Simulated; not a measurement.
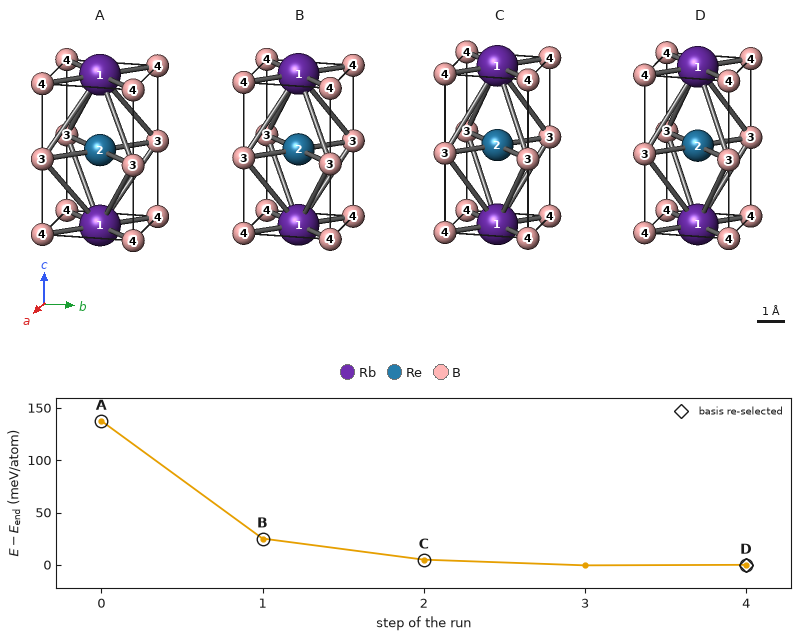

Frames of a relaxation of crystalline RbReB2 (a generated structure, set up in Cmmm) (coarse preliminary run), marked on the history of the run. The picture is a ball-and-stick view of the cell of the calculation, seen slightly off an axis.

Theory: DFT PBE, scalar-relativistic, plane waves, PAW. Set-up: plane-wave cutoff 420 eV; k-point mesh 6 × 6 × 4; occupations gaussian; smearing width 0.1 eV; no spin polarisation; cell and atoms relaxed; force threshold 0.04 eV/Å; at most 70 steps.

Question: Describe the path.

Answer: Over 3 accepted moves (4 points after the start) the energy falls by 138 meV per atom. All forces vanish by symmetry, so only the cell relaxes. Pressure: −9.10 GPa at the start and 0.02 GPa at the end. The SCF was repeated once at an unchanged geometry on a basis and grid sized afresh for the cell, which shifted the energy by 0.5 meV per atom at most. The atoms keep their places relative to the cell (all moves are under 0.005 Å). The drawn cell changes as follows: a = b 3.560 → 3.302 Å (−7.3 %), c 5.941 → 6.212 Å (+4.6 %), γ 90.7° → 90.1°; the volume changes by −10.1 %. Near-neighbour distances that change, for instance: Rb1–Rb1 3.560 → 3.302 Å, Rb1–B4 2.532 → 2.336 Å, Re2–B3 2.532 → 2.336 Å, Re2–B3 (another image) 2.503 → 2.334 Å. The space group (tolerance 0.01 Å) goes from Cmmm (No. 65) to P4/mmm (No. 123). Cost: 27 s on 1 thread of Arm Neoverse N1, with other jobs on the host, peak memory 0.36 GiB. Energy changes below include the shifts from bases selected anew. From step 0 to 1: volume −9.0 %, energy −112 meV per atom. From step 1 to 2: volume −3.3 %, energy −20.2 meV per atom. From step 2 to 4: volume +2.2 %, energy −5.0 meV per atom.

| step | E − E(0), meV/atom | pressure, GPa | volume, Å³/atom | note |
| --- | --- | --- | --- | --- |
| 0 | 0.00 | -9.10 | 18.827 |  |
| 1 | -112.47 | -3.28 | 17.133 |  |
| 2 | -132.66 | 2.66 | 16.573 |  |
| 3 | -138.11 | 0.04 | 16.935 |  |
| 4 | -137.62 | 0.02 | 16.935 | same geometry, new basis |
